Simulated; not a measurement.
# Zone-centre vibrations of MoS₂

A single layer of MoS₂ with a hexagonal cell, 3.2 Å from its lowest to its highest nuclei; a = 5.536 Å in the plane. The modes were computed with PBEsol by linear response (a plane-wave cutoff of 420 eV and 6 × 6 × 1 k-points). Each line is drawn with a width of 10 cm⁻¹, chosen for the plot; the lines are those of transverse modes.

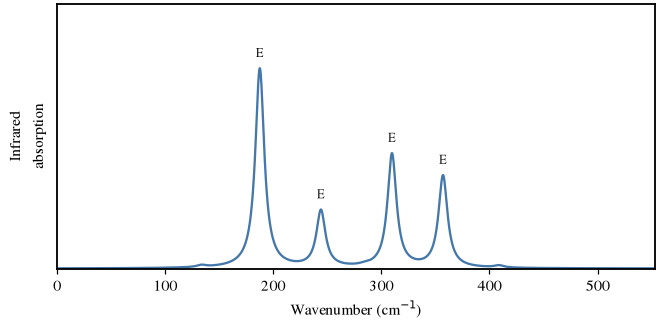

The primitive cell has nine atoms, so there are 24 optical modes at the zone centre; they fall on 16 frequencies. In the infrared spectrum the E mode at 187.7 cm⁻¹ is the strongest.

| frequency (cm⁻¹) | modes | symmetry | infrared (strongest = 100) |
| --- | --- | --- | --- |
| 133.8 | 2 | E | 1.0 |
| 150.1 | 1 | A2 | 0 |
| 187.7 | 2 | E | 100 |
| 191.6 | 1 | A1 | 0 |
| 244.2 | 2 | E | 28 |
| 257.0 | 1 | A1 | 0 |
| 280.9 | 1 | A2 | 0 |
| 284.3 | 2 | E | 0.5 |
| 309.9 | 2 | E | 57 |
| 316.9 | 1 | A1 | 0 |
| 327.8 | 2 | E | 0 |
| 357.1 | 2 | E | 46 |
| 390.9 | 1 | A2 | 0 |
| 404.1 | 1 | A1 | 0 |
| 408.9 | 2 | E | 1.1 |
| 476.3 | 1 | A1 | 0 |

Run time: 8.8 min on 4 threads of Arm Neoverse V1, shared host (DFPT phonons, PBEsol, MoS2, 9 atoms, k-mesh 6×6×1, cutoff 420 eV).
